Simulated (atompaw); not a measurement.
**Mn: generating and testing a PAW (atompaw) potential**

Aim: build the potential from the settings below, then test how well it stands in for the atom: scattering, ghost states and the plane-wave cutoff that it needs.

Method: atompaw 4.2.0.5, PBEsol, scalar-relativistic.

**1. The design**

Typed settings, in words:

- element: manganese (Mn, Z = 25)
- type: PAW
- frozen core: [Ne] 3s2
- valence charge: 13
- reference configuration: 3p6 3d5 4s1 4p0 (charge +1)
- partial waves: 4s (bound): rc 2.00 bohr; 4s channel at 4.25 Ry: rc 2.00 bohr; 3p (bound): rc 1.25 bohr; 4p (bound, empty): rc 1.30 bohr; 3d (bound): rc 2.00 bohr; 3d channel at -0.6 Ry: rc 1.65 bohr
- local potential: troulliermartins scheme with l = 3 at 0 Ry, radius 1.60 bohr
- core correction: smooth core density matched at 1.20 bohr
- augmentation charge: besselshape compensation charge, radius 1.55 bohr; PAW radius 2.00 bohr; waves and projectors: custom rrkj vanderbiltortho

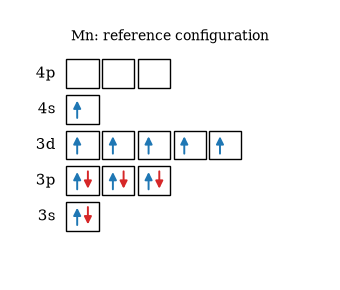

The outer shells as boxes. The arrows follow Hund's rule for the drawing; the calculation itself is spin-unpolarised.

An earlier all-electron run gives the scale for the radii.

All-electron outer shells of the reference configuration (PBEsol, scalar-relativistic, ld1.x):

| shell | level (eV) | outermost node (bohr) | outermost maximum (bohr) |
| --- | --- | --- | --- |
| 2p | -637.89 | – | 0.19 |
| 3s | -93.87 | 0.34 | 0.74 |
| 3p | -62.72 | 0.31 | 0.75 |
| 3d | -14.93 | – | 0.76 |
| 4s | -11.88 | 1.05 | 2.38 |
| 4p | -7.16 | 1.15 | 2.95 |

**2. Generating the potential**

Contents of Mn.input:

```
Mn 25
GGA-PBESOL scalarrelativistic loggrid 1500 logderivrange -7 5 301
4 4 3 0 0 0
4 0 1
4 1 0
3 2 5
0 0 0
c
c
c
v
c
v
v
v
2
2.00 1.55 1.60 1.20
y
4.25
n
n
y
-0.6
n
custom rrkj vanderbiltortho besselshape
3 0 troulliermartins
2.00
2.00
1.25
1.30
2.00
1.65
PWSCFOUT
UPFDX 0.0125d0 UPFXMIN -7.d0 UPFZMESH 25.d0
END
```

Started as:

```bash
$ atompaw < Mn.input > Mn.log
```

The output, the file Mn (summary file):

```text
 Completed calculations for Mn (AE)

 Exchange-correlation type: GGA, Perdew-Burke-Ernzerhof modified (PBEsol)

 Radial integration grid is logarithmic 
 r0 =   3.3078265E-04 h =   8.2695663E-03   n =      1500 rmax =   8.0000000E+01

 Scalar relativistic calculation

 AEatom converged in  31 iterations
   nz     =  25.00
   delta  =       2.485977071567E-17

 All Electron Orbital energies:         
  n  l      occupancy      energy
  1  0      2.0000000E+00 -4.7266460E+02
  2  0      2.0000000E+00 -5.5213515E+01
  3  0      2.0000000E+00 -6.8996491E+00
  4  0      1.0000000E+00 -8.7303431E-01
  2  1      6.0000000E+00 -4.6883719E+01
  3  1      6.0000000E+00 -4.6102414E+00
  4  1      0.0000000E+00 -5.2588250E-01
  3  2      5.0000000E+00 -1.0976655E+00

 Total energy
   Total                    :    -2313.70980796313916

 ---
 Completed calculations for Mn (SC)

 Exchange-correlation type: GGA, Perdew-Burke-Ernzerhof modified (PBEsol)

 Radial integration grid is logarithmic 
 r0 =   3.3078265E-04 h =   8.2695663E-03   n =      1500 rmax =   8.0000000E+01

 Scalar relativistic calculation

 SCatom converged in   1 iterations
   nz     =  25.00
   delta  =       2.736915846414E-18

 Valence Electron Orbital energies:         
  n  l      occupancy      energy
   4  0      1.0000000E+00 -8.7303431E-01
   3  1      6.0000000E+00 -4.6102414E+00
   4  1      0.0000000E+00 -5.2588250E-01
   3  2      5.0000000E+00 -1.0976655E+00

 Total energy
   Total                    :    -2313.70980796194226
   Valence                  :     -226.20805844250992

 PAW parameters: 
       lmax =            2
         rc =    2.0009837288953629     
        irc =         1054
   rc_shape =    1.5612790494583408     
    rc_vloc =    1.6005051193834015     
    rc_core =    1.2081459633945648     
   Vloc: Norm-conserving Troullier-Martins with l= 3;e=   0.0000E+00
   Projector type: RRKJ pseudization + Vanderbilt ortho.
   Bessel compensation charge shape zeroed at   1.5613E+00

 Number of basis functions     6
 No.   n  nodes  l      Energy         Cp coeff         Occ
  1    4    3    0   -0.8730343E+00  0.2375863E+02  0.1000000E+01
  2  999    4    0    0.4250000E+01  0.6483173E-02  0.0000000E+00
  3    3    1    1   -0.4610241E+01 -0.2873611E+01  0.6000000E+01
  4    4    2    1   -0.5258825E+00 -0.1816998E+02  0.0000000E+00
  5    3    0    2   -0.1097666E+01 -0.5453911E+01  0.5000000E+01
  6  999    1    2   -0.6000000E+00 -0.7442133E-02  0.0000000E+00

 Eigenvalues of overlap operator (in the basis of projectors):
    1        3.15674324E-03
    2        1.18501143E-02
    3        1.09728612E+00
    4        5.06580059E+01
    5        1.33656111E+02
    6        1.34260999E+02

 Orbital leakage outside PAW augmentation regions
   orb  is_core?  %out_of_sphere
   1 0    T          -0.00
   2 0    T           0.00
   3 0    T           0.42
   4 0    F          78.90
   2 1    T           0.00
   3 1    F           1.16
   4 1    F          90.56
   3 2    F          11.26

 Summary of PAW energies
   Total valence energy     :   -226.20914557872254
   Smooth energy            :     45.46754052316334
   One center               :   -271.67668610188588
   Smooth kinetic           :     48.01086925057691
   Vloc energy              :    -11.81705479584976
   Smooth exch-corr         :    -13.68837059092153
   One-center xc            :    -87.48459377505499
```

Run time: 2.8 s. Hardware: 1 thread, shared host.

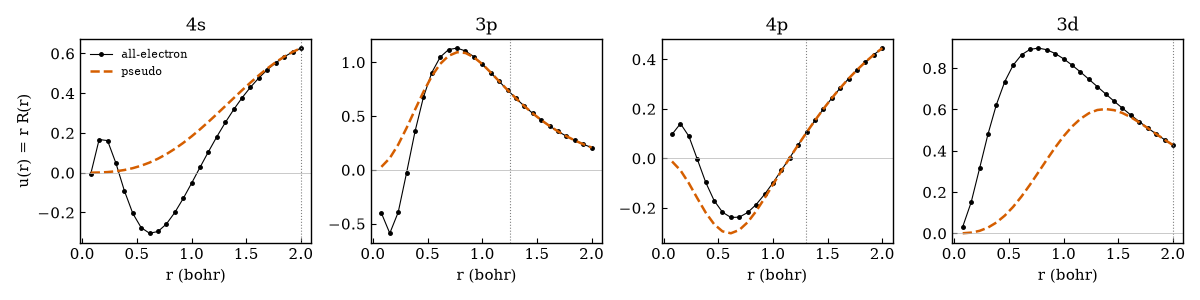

All-electron and pseudo partial waves (4s, 3p, 4p, 3d), with the matching radii dotted. The curves join 26 sampled radii, too few to resolve the innermost nodes.

**3. Does it scatter like the atom?**

Taken from the files of the generation run. The phase is arctan(r·u′/u) with u = r·R, unwrapped, with energies in Ry. A pole is an energy at which the radial function vanishes at the test radius. The pseudo phase is shifted by a multiple of π to meet the all-electron one at the reference energy. Levels narrower than the energy grid can be missing from the poles. The last column is the largest difference on the grid between −1 and +1 Ry.

| channel | radius (bohr) | reference (Ry) | poles AE | poles PS | window around the reference with phases within 0.05 rad (Ry) | largest difference near zero (rad) |
| --- | --- | --- | --- | --- | --- | --- |
| s | 2.00 | -0.87 | -6.81, 4.45 | -3.76, 4.45 | above -3.7 | 0.004 |
| p | 2.00 | -0.53 | -4.45 | -4.45 | the whole range | 0.002 |
| d | 2.00 | -1.10 | -0.63 | -0.63 | below 1.8 | 0.005 |

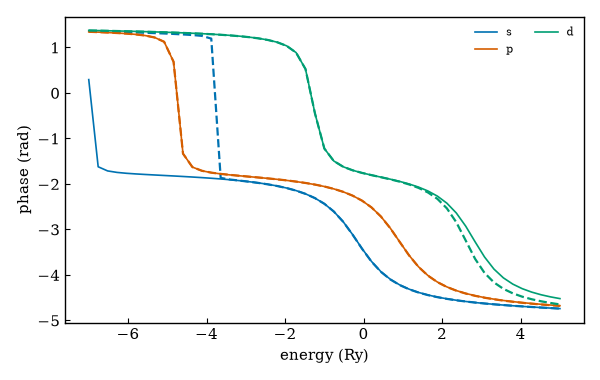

All-electron (solid) and pseudo (dashed) phases against energy.

**4. Plane-wave convergence, by spherical Bessel functions**

This step uses the generator's waves and projectors in a separate script. Basis: spherical Bessel functions vanishing at 20 bohr, q² up to the cutoff; potential fixed at the reference.

All-electron valence levels (Ry): 4s -0.8730, 3p -4.6102, 4p -0.5259, 3d -1.0977. The lowest levels of each channel (Ry) by cutoff; the last column sums, over occupied levels, occupation times the distance from the level at 400 Ry. A positive value at high cutoff is not a bound level.

```csv
cutoff (Ry),s #1,s #2,p #1,p #2,d #1,f #1,Σ f·Δε (mRy)
8,-0.8713,-0.2379,-2.7295,-0.3771,-0.7685,-0.0554,12931.9
18,-2.1660,-0.8730,-4.2023,-0.4727,-1.0849,-0.0554,2511.5
30,-3.4762,-0.8730,-4.5490,-0.5046,-1.0974,-0.0554,368.8
50,-3.7896,-0.8731,-4.6087,-0.5216,-1.0976,-0.0554,9.1
70,-3.7913,-0.8731,-4.6095,-0.5256,-1.0977,-0.0554,4.1
90,-3.7922,-0.8731,-4.6101,-0.5258,-1.0977,-0.0554,0.9
110,-3.7929,-0.8731,-4.6101,-0.5259,-1.0977,-0.0554,0.4
400,-3.7931,-0.8731,-4.6102,-0.5259,-1.0977,-0.0554,0.0
```

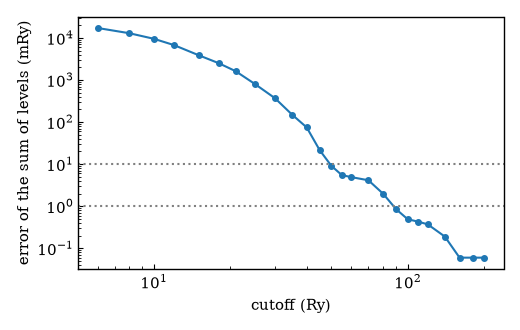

Occupation-weighted error of the valence levels against the cutoff; the dotted lines mark 10 and 1 mRy.

The sum stays within 10 mRy from 50 Ry and within 1 mRy from 90 Ry. The sum leaves out empty levels, which can need more. Ghost test: ghost state, bound below the all-electron valence or empty levels of the same l: s at -51.6 eV.

**5. Summary of results**

```
                                                quantity                              value
               cutoffs for 10 and 1 mRy, occupied levels                    50 Ry and 90 Ry
                                            bound ghosts                     s at -51.61 eV
largest phase difference near zero energy, channels read                          0.005 rad
         lowest eigenvalue of the overlap (Bessel basis)                          0.328 (p)
        share of valence orbitals outside the PAW sphere  4s 79 %, 3p 1 %, 4p 91 %, 3d 11 %
                                                UPF file                            written
```

In words: It has a bound ghost (s), a state that the atom doesn't have, and that rules the file out. By its cutoff, 50 Ry for the looser tolerance, it is of middling hardness. The slowest occupied level is 3p: taken alone it needs 55 Ry to come within 1 mRy, against 30 Ry for 3d. Near zero energy the phases of the channels with partial waves agree within 0.005 rad. All of this concerns the isolated atom, not yet a solid.
